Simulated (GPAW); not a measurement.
## STM contrast on 2H-CrSSe monolayer

Wanted: filled- and empty-state images of 2H-CrSSe monolayer, with its work function.

Program: GPAW 26.7.0. Level of theory: GPAW, PAW setups; layer in a repeated cell with vacuum, relaxation of atoms and in-plane cell, in the first sound run; inputs show where later runs differ. Results are calculated unless marked as measured.

## (1) The structure

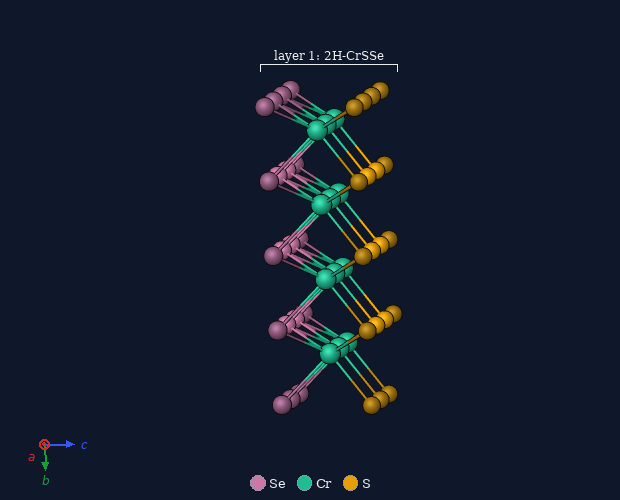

The cell as given, from the side, with the c axis across the page (selenium pink, chromium teal, sulfur orange). 2×3×1 cells are drawn. Some periodic images of atoms are drawn too.

The cell holds 3 atoms: 1 Se, 1 Cr and 1 S. Cell: a = 3.125 Å, b = 3.125 Å, c = 17.148 Å, α = 90.0°, β = 90.0°, γ = 120.0°. Vacuum lies along c.

As a file:

```cif
data_structure
_symmetry_space_group_name_H-M 'P 1'
_symmetry_Int_Tables_number 1
_cell_length_a 3.1250
_cell_length_b 3.1250
_cell_length_c 17.1485
_cell_angle_alpha 90.000
_cell_angle_beta 90.000
_cell_angle_gamma 120.000
_cell_volume 145.03
loop_
_atom_site_label
_atom_site_type_symbol
_atom_site_fract_x
_atom_site_fract_y
_atom_site_fract_z
_atom_site_occupancy
Se1 Se 0.33333 0.66667 0.40820 1
Cr2 Cr 0.00000 0.00000 0.50666 1
S3 S 0.33333 0.66667 0.59180 1
```

## (2) Relaxing the atoms

The atoms are relaxed first, since the surface dipole, and with it the work function, follows the positions of the outer layers.

Contents of run.py:

```python
import json
import numpy as np
from ase import Atoms
from ase.filters import FrechetCellFilter
from ase.optimize import BFGS
from gpaw import GPAW, PW

slab = Atoms(
    ['Se', 'Cr', 'S'],
    positions=[
        [-0.00000, 1.80422, 7.00000],
        [0.00000, 0.00000, 8.68838],
        [-0.00000, 1.80422, 10.14846]],
    cell=[[3.125, 0.0, 0.0], [-1.5625, 2.70633, 0.0], [0.0, 0.0, 17.1485]],
    pbc=[True, True, True])

slab.calc = GPAW(mode=PW(600), xc='PBE', kpts={'size': (12, 12, 1), 'gamma': True},
                 occupations={'name': 'fermi-dirac', 'width': 0.05}, nbands='160%',
                 convergence={'density': 1e-05}, maxiter=200,
                 symmetry={'tolerance': 1e-3}, txt='slab.txt')
result = {}
# The in-plane cell is free; stress needs a cell that repeats along all three vectors
path = []
opt = BFGS(FrechetCellFilter(slab, mask=[1, 1, 0, 0, 0, 1]), maxstep=0.2)
opt.attach(lambda: path.append((slab.get_potential_energy(), slab.positions.tolist(), slab.get_forces().tolist())))
result['relaxed'] = bool(opt.run(fmax=0.02, steps=45))
result['path'] = path
result['cell'] = slab.cell.tolist()
print('in-plane lattice', slab.cell.cellpar().round(4)[[0, 1, 5]])
energy = slab.get_potential_energy()
fermi = slab.calc.get_fermi_level()
v = slab.calc.get_electrostatic_potential().mean((0, 1)) - fermi
n = slab.calc.get_pseudo_density().mean((0, 1))
L = slab.cell[2, 2]
z = np.arange(len(v)) * L / len(v)
low, high = slab.positions[:, 2].min(), slab.positions[:, 2].max()
below, above = np.interp([low - 4.8, high + 4.8], z, v)
slopes = [np.interp(x, z, np.gradient(v, z)) for x in (low - 4.8, high + 4.8)]
eps = np.array([[slab.calc.get_eigenvalues(k, s) for k in range(len(slab.calc.get_ibz_k_points()))]
                for s in range(slab.calc.get_number_of_spins())]) - fermi
top, bottom = eps[eps < 0].max(), eps[eps > 0].min()
dipole = slab.get_dipole_moment()[2]
print(f'energy {energy:.4f} eV, Fermi level {fermi:.4f} eV, dipole {dipole:.5f} e A')
print(f'potential 4.8 A off the faces, from the Fermi level: lower {below:.4f} eV, upper {above:.4f} eV')
print(f'slope of the potential there: lower {slopes[0]:.5f}, upper {slopes[1]:.5f} eV/A')
print(f'nearest levels on the mesh: {top:.4f} and {bottom:.4f} eV')
print('magnetic moment', round(slab.get_magnetic_moment(), 3))
result.update(energy=energy, fermi=fermi, dipole=dipole, below=below, above=above, slopes=slopes, edges=[top, bottom],
              z=z.tolist(), v=v.tolist(), n=n.tolist(), positions=slab.positions.tolist(),
              forces=slab.get_forces(apply_constraint=False).tolist(), moments=slab.get_magnetic_moments().tolist())
json.dump(result, open('result.json', 'w'))
```

The run is started by

```
$ OMP_NUM_THREADS=1 OPENBLAS_NUM_THREADS=1 python run.py
```

What it wrote:

```text
Step          Energy          fmax
BFGS:    0      -18.620314        0.893424
BFGS:    1      -18.636455        0.684272
BFGS:    2      -18.657862        0.179821
BFGS:    3      -18.658823        0.085223
BFGS:    4      -18.659502        0.066526
BFGS:    5      -18.660012        0.070876
BFGS:    6      -18.660416        0.067818
BFGS:    7      -18.660657        0.030338
BFGS:    8      -18.660717        0.006545
in-plane lattice [  3.1287   3.1287 120.    ]
energy -18.6607 eV, Fermi level -0.5763 eV, dipole -0.05583 e A
potential 4.8 A off the faces, from the Fermi level: lower 4.9875 eV, upper 5.3011 eV
slope of the potential there: lower -0.06984, upper -0.06954 eV/A
nearest levels on the mesh: -0.4431 and 0.3869 eV
magnetic moment 0.0
```

Run time: 7 min. Hardware: 1 thread of Arm Neoverse N1, shared host; peak memory 0.29 GiB.

This run has no spin polarisation, although Cr can carry a moment.

This step gave:

```yaml
dipole_along_the_normal: -0.05583 e·Å
levels_nearest_the_fermi_level_on_the_mesh: -0.4431, 0.3869 eV from the Fermi level
```

The electrostatic potential energy of an electron (without an applied field's), less the Fermi level, planar mean by z:

| z (Å) | electrostatic potential energy of an electron (without an applied field's), less the Fermi level, planar mean (eV) |
| --- | --- |
| 0 | 5.14 |
| 2 | 5.01 |
| 4 | 4.86 |
| 6 | 2.14 |
| 8 | -5.27 |
| 10 | -18.6 |
| 12 | 5.36 |
| 14 | 5.36 |
| 16 | 5.22 |

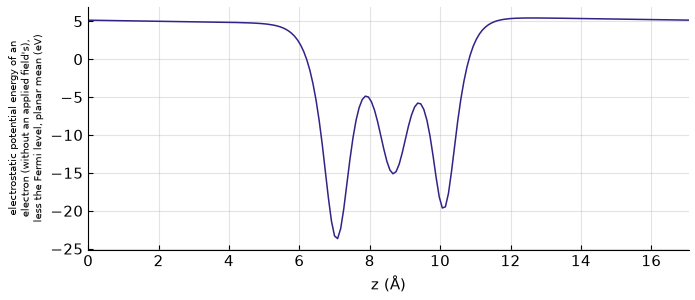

Electrostatic potential energy of an electron (without an applied field's), less the Fermi level, planar mean, plotted against z.

The pseudo valence density, planar mean oscillates, so the rows of the table below give means over windows of 1 Å about each position, cut where the curve ends. Its maxima inside the range that stand out by 2 % of the span (Å: e/Å³): 6.6: 0.423, 7.5: 0.496, 8.7: 0.565, 9.8: 0.514, 10.3: 0.420. Its minima: 7.0: 0.235, 8.0: 0.395, 9.3: 0.451, 10.1: 0.397.

The pseudo valence density, planar mean by z; means over each step:

| z (Å) | pseudo valence density, planar mean (e/Å³) |
| --- | --- |
| 3 | 2.5e-5 |
| 4 | 4.7e-4 |
| 5 | 0.00954 |
| 6 | 0.154 |
| 7 | 0.362 |
| 8 | 0.442 |
| 9 | 0.499 |
| 10 | 0.455 |
| 11 | 0.190 |
| 12 | 0.0117 |
| 13 | 5.3e-4 |
| 14 | 2.8e-5 |

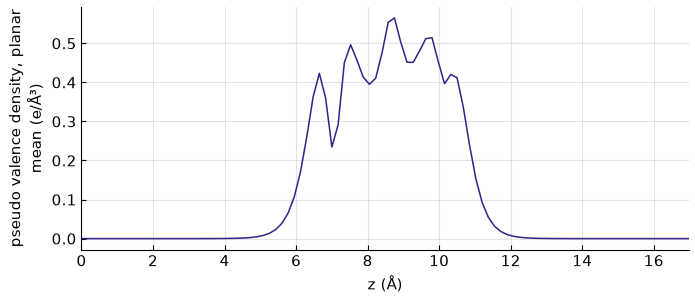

Pseudo valence density, planar mean, plotted against z.

The relaxation lowered the energy of the cell by 0.0404 eV (energies extrapolated to zero smearing; the optimiser's log prints free energies). The largest force left on a free atom is 0.0065 eV/Å.

## (3) Plane waves, PBE

The work function is the vacuum plateau of the electrostatic potential less the Fermi level; a dipole layer lets the two faces have plateaus of their own.

This step: GPAW, PAW setups; slab in vacuum (GPAW 26.7.0).

The cell differs from the one that the last finished run ended in (c 17.148 → 17.048 Å).

Contents of run.py:

```python
import json
import numpy as np
from ase import Atoms
from ase.dft.stm import STM
from gpaw import GPAW, PW

slab = Atoms(
    ['Se', 'Cr', 'S'],
    positions=[
        [0.00000, 1.80634, 7.00000],
        [-0.00000, -0.00000, 8.61605],
        [0.00000, 1.80634, 10.04822]],
    cell=[[3.12867, -0.0, 0.0], [-1.56434, 2.70951, 0.0], [0.0, 0.0, 17.0482]],
    pbc=[True, True, False])

slab.calc = GPAW(mode=PW(400), xc='PBE', kpts={'size': (12, 12, 1), 'gamma': True},
                 occupations={'name': 'fermi-dirac', 'width': 0.05}, nbands='160%',
                 convergence={'density': 1e-05}, maxiter=200,
                 poissonsolver={'dipolelayer': 'xy'},
                 symmetry={'tolerance': 1e-3}, txt='slab.txt')
result = {}
energy = slab.get_potential_energy()
fermi = slab.calc.get_fermi_level()
v = slab.calc.get_electrostatic_potential().mean((0, 1)) - fermi
n = slab.calc.get_pseudo_density().mean((0, 1))
L = slab.cell[2, 2]
z = np.arange(len(v)) * L / len(v)
low, high = slab.positions[:, 2].min(), slab.positions[:, 2].max()
below, above = np.interp([low - 4.8, high + 4.8], z, v)
slopes = [np.interp(x, z, np.gradient(v, z)) for x in (low - 4.8, high + 4.8)]
eps = np.array([[slab.calc.get_eigenvalues(k, s) for k in range(len(slab.calc.get_ibz_k_points()))]
                for s in range(slab.calc.get_number_of_spins())]) - fermi
top, bottom = eps[eps < 0].max(), eps[eps > 0].min()
dipole = slab.get_dipole_moment()[2]
print(f'energy {energy:.4f} eV, Fermi level {fermi:.4f} eV, dipole {dipole:.5f} e A')
print(f'potential 4.8 A off the faces, from the Fermi level: lower {below:.4f} eV, upper {above:.4f} eV')
print(f'slope of the potential there: lower {slopes[0]:.5f}, upper {slopes[1]:.5f} eV/A')
print(f'nearest levels on the mesh: {top:.4f} and {bottom:.4f} eV')
print('magnetic moment', round(slab.get_magnetic_moment(), 3))
result.update(energy=energy, fermi=fermi, dipole=dipole, below=below, above=above, slopes=slopes, edges=[top, bottom],
              z=z.tolist(), v=v.tolist(), n=n.tolist(), positions=slab.positions.tolist(),
              forces=slab.get_forces(apply_constraint=False).tolist(), moments=slab.get_magnetic_moments().tolist())

# Images need the states of the whole zone, up to time reversal
slab.calc = slab.calc.fixed_density(symmetry={'point_group': False}, txt='states.txt', nbands='250%',
                                    convergence={'bands': 'CBM+1.3'})
stm = STM(slab)
result['stm'] = []
for bias in [-1.0, 1.0]:
    height = high + 3.0
    current = stm.get_averaged_current(bias, height)
    x, y, h = stm.scan(bias, current)
    i, f = divmod(height / L * stm.ldos.shape[2], 1)
    I = abs((1 - f) * stm.ldos[:, :, int(i)] + f * stm.ldos[:, :, int(i) + 1])
    print(f'bias {bias} V: mean current at 3.0 A {current:.4e}, corrugation {np.ptp(h):.4f} A')
    result['stm'].append(dict(bias=bias, current=current, h=(h - high).tolist(), I=I.tolist()))
json.dump(result, open('result.json', 'w'))
```

What it wrote:

```text
energy -18.6041 eV, Fermi level -0.5516 eV, dipole -0.03872 e A
potential 4.8 A off the faces, from the Fermi level: lower 4.7342 eV, upper 5.5636 eV
slope of the potential there: lower -0.00018, upper 0.00014 eV/A
nearest levels on the mesh: -0.4394 and 0.3849 eV
magnetic moment 0.0
bias -1.0 V: mean current at 3.0 A 4.1960e-05, corrugation 0.2695 A
bias 1.0 V: mean current at 3.0 A 1.7911e-05, corrugation 0.1403 A
```

Elapsed: 2.7 min, on 1 thread; peak memory 0.31 GiB.

Numbers from this step:

| Property | Result |
| --- | --- |
| dipole along the normal | -0.03872 e·Å |
| levels nearest the Fermi level on the mesh | -0.4394, 0.3849 eV from the Fermi level |
| upper work function | 5.564 eV |
| lower work function | 4.734 eV |
| corrugation -1 | 0.2695 Å |
| corrugation 1 | 0.1403 Å |
| upper ionisation energy | 6.003 eV |

Electrostatic potential energy of an electron (without an applied field's), less the Fermi level, planar mean against z:

| z (Å) | electrostatic potential energy of an electron (without an applied field's), less the Fermi level, planar mean (eV) |
| --- | --- |
| 0 | 5.15 |
| 1 | 4.73 |
| 2 | 4.73 |
| 3 | 4.73 |
| 4 | 4.73 |
| 5 | 4.58 |
| 6 | 1.63 |
| 7 | -23.5 |
| 8 | -5.75 |
| 9 | -9.68 |
| 10 | -19.5 |
| 11 | 2.87 |
| 12 | 5.44 |
| 13 | 5.56 |
| 14 | 5.56 |
| 15 | 5.56 |
| 16 | 5.56 |

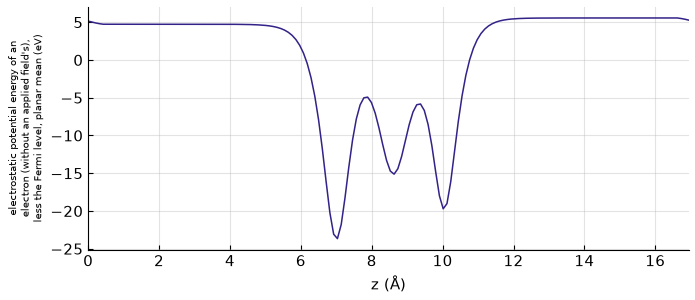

Electrostatic potential energy of an electron (without an applied field's), less the Fermi level, planar mean, plotted against z.

The pseudo valence density, planar mean oscillates, so the rows of the table below give means over windows of 1.07 Å about each position, cut where the curve ends. Its maxima inside the range that stand out by 2 % of the span (Å: e/Å³): 6.6: 0.424, 7.5: 0.497, 8.5: 0.556, 9.6: 0.515. Its minima: 7.0: 0.235, 8.1: 0.399, 9.2: 0.447.

The pseudo valence density, planar mean by z; means over each step:

| z (Å) | pseudo valence density, planar mean (e/Å³) |
| --- | --- |
| 2.67 | 1.3e-5 |
| 3.74 | 2.9e-4 |
| 4.81 | 0.00688 |
| 5.88 | 0.140 |
| 6.95 | 0.366 |
| 8.02 | 0.450 |
| 9.09 | 0.496 |
| 10.16 | 0.420 |
| 11.23 | 0.102 |
| 12.30 | 0.00395 |
| 13.37 | 1.5e-4 |
| 14.44 | 6.5e-6 |

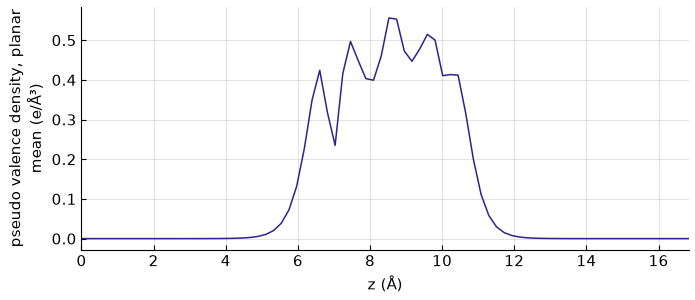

Pseudo valence density, planar mean against z.

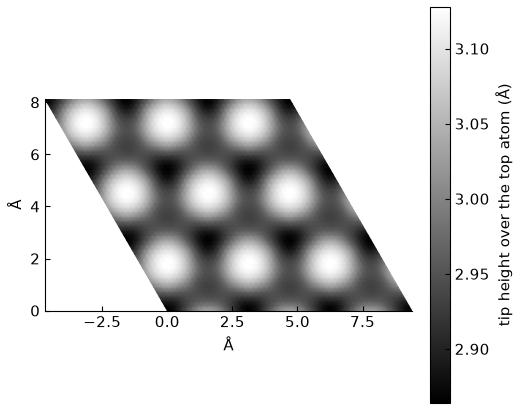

Tip height over the top atom over a1 and a2. Sample bias -1 V, constant current at the mean current 3.0 Å over the top atom. The cell is repeated, with its origin at the lower left corner.

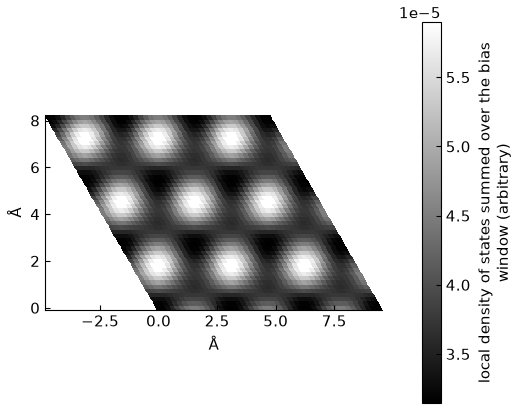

Local density of states summed over the bias window over a1 and a2. Sample bias -1 V, constant height 3.0 Å over the top atom. The cell is repeated, with its origin at the lower left corner.

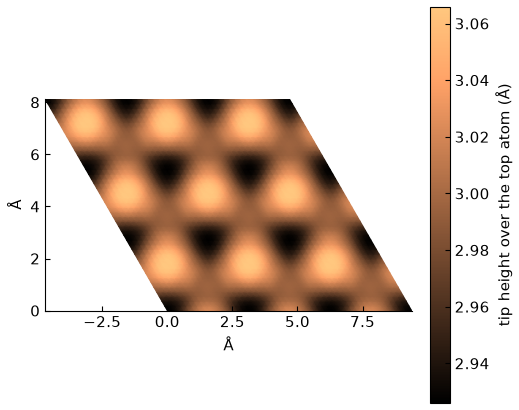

Tip height over the top atom over a1 and a2. Sample bias 1 V, constant current at the mean current 3.0 Å over the top atom. The cell is repeated, with its origin at the lower left corner.

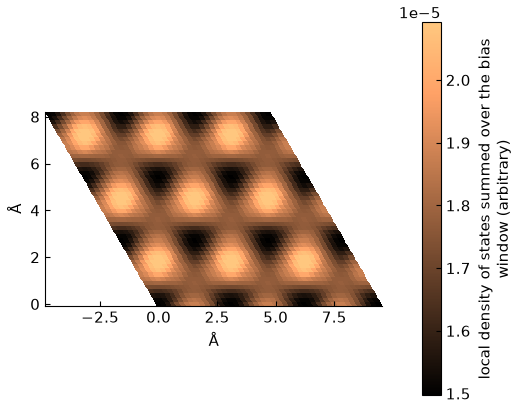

Local density of states summed over the bias window over a1 and a2. Sample bias 1 V, constant height 3.0 Å over the top atom. The cell is repeated, with its origin at the lower left corner.

The layer is gapped, so the Fermi level lies somewhere inside the gap, set by smearing and numerics, and these work functions are no property of the material; the band edges below the vacuum level are. The potential is flat to 1.8e-4 eV/Å where it is read, so the vacuum is wide enough.

## (4) A changed run

One more run, with changed settings.

Edit run.py of step 3 so:

```diff
@@ -3,4 +3,4 @@
 from ase import Atoms
-from ase.dft.stm import STM
 from gpaw import GPAW, PW
+from gpaw.external import ConstantElectricField
 
@@ -13,3 +13,3 @@
     cell=[[3.12867, -0.0, 0.0], [-1.56434, 2.70951, 0.0], [0.0, 0.0, 17.0482]],
-    pbc=[True, True, False])
+    pbc=[True, True, True])
 
@@ -17,4 +17,4 @@
                  occupations={'name': 'fermi-dirac', 'width': 0.05}, nbands='160%',
-                 convergence={'density': 1e-05}, maxiter=200,
-                 poissonsolver={'dipolelayer': 'xy'},
+                 convergence={'density': 1e-05}, maxiter=50,
+                 external=ConstantElectricField(0.1, [0, 0, 1]),
                  symmetry={'tolerance': 1e-3}, txt='slab.txt')
@@ -42,16 +42,2 @@
               forces=slab.get_forces(apply_constraint=False).tolist(), moments=slab.get_magnetic_moments().tolist())
-
-# Images need the states of the whole zone, up to time reversal
-slab.calc = slab.calc.fixed_density(symmetry={'point_group': False}, txt='states.txt', nbands='250%',
-                                    convergence={'bands': 'CBM+1.3'})
-stm = STM(slab)
-result['stm'] = []
-for bias in [-1.0, 1.0]:
-    height = high + 3.0
-    current = stm.get_averaged_current(bias, height)
-    x, y, h = stm.scan(bias, current)
-    i, f = divmod(height / L * stm.ldos.shape[2], 1)
-    I = abs((1 - f) * stm.ldos[:, :, int(i)] + f * stm.ldos[:, :, int(i) + 1])
-    print(f'bias {bias} V: mean current at 3.0 A {current:.4e}, corrugation {np.ptp(h):.4f} A')
-    result['stm'].append(dict(bias=bias, current=current, h=(h - high).tolist(), I=I.tolist()))
 json.dump(result, open('result.json', 'w'))
```

What it wrote:

```text
energy -18.6017 eV, Fermi level -0.5543 eV, dipole -0.02056 e A
potential 4.8 A off the faces, from the Fermi level: lower 5.0970 eV, upper 5.2103 eV
slope of the potential there: lower -0.02597, upper -0.02561 eV/A
nearest levels on the mesh: -0.4362 and 0.3833 eV
magnetic moment 0.0
```

Run time: 1.9 min. Hardware: 1 thread; peak memory 0.26 GiB.

The run finished. A setting was moved off its sound value on purpose, so it serves as a test and not as the result.

The fault put into the input: a field without a dipole layer in a repeating cell (field = 0.1, dipole = false and pbc_z = true).

Side by side:

| quantity | this run | sound run | difference |
| --- | --- | --- | --- |
| dipole along the normal (e·Å) | -0.020564 | -0.038724 | 0.0182 |

One result that differs is the dipole along the normal, -0.0206 e·Å against -0.0387 e·Å.

## (5) Summary of results

```yaml
work_function_upper_and_lower_face_fermi_level_placed_in_the_gap_by_the_smearing: 5.564 and 4.734 eV
ionisation_energy_from_the_upper_face_highest_filled_level_on_the_mesh: 6.00 eV
electron_affinity_from_the_upper_face_lowest_empty_kohn_sham_level_on_the_mesh: 5.18 eV
dipole_along_the_normal: -0.0387 e Å
corrugation_at_minus_1_v: 0.269 Å
corrugation_at_1_v: 0.140 Å
```

**Reading.** The corrugation at constant current is largest at -1 V, where the tip height varies by 0.27 Å over the cell. Negative sample bias images filled states, positive bias empty ones. The two faces differ by 0.83 eV, the step that the slab's dipole makes (e p/(ε0 A) gives 0.83 eV), so the dipole layer is needed. The levels nearest the Fermi level on the mesh lie 0.824 eV apart, so the slab is gapped there: the smearing puts the Fermi level inside the gap, and from either face the ionisation energy is the work function plus 0.44 eV. Both are Kohn-Sham levels on the mesh, and semilocal gaps are too small, so the affinity tends to come out too large and the ionisation energy too small. The images are of Tersoff-Hamann type: an s-wave tip, no tip-sample forces, heights closer than in a microscope. The relaxation of atoms and cell ran in a fully periodic cell without the dipole layer, so the atoms of this polar layer felt a small spurious field. Biases count from a Fermi level whose place in the gap is arbitrary, so only their reach past the band edges has a meaning. The runs had no spin polarisation, so a magnetic state, which thin layers of d-metal atoms can have, wasn't tested. The layer's cell and atoms come from the relaxation; spin-orbit coupling and temperature are left out.

[Logs are printed without paths, hosts, clocks, repeated set-up lines and the standing remarks that a program may print on its own settings, such as how far it seeks lower states.]

[Hosts, paths, dates, database ids (printed as entryN), source tags and the programs' standing remarks are cut or masked in the printed files.]
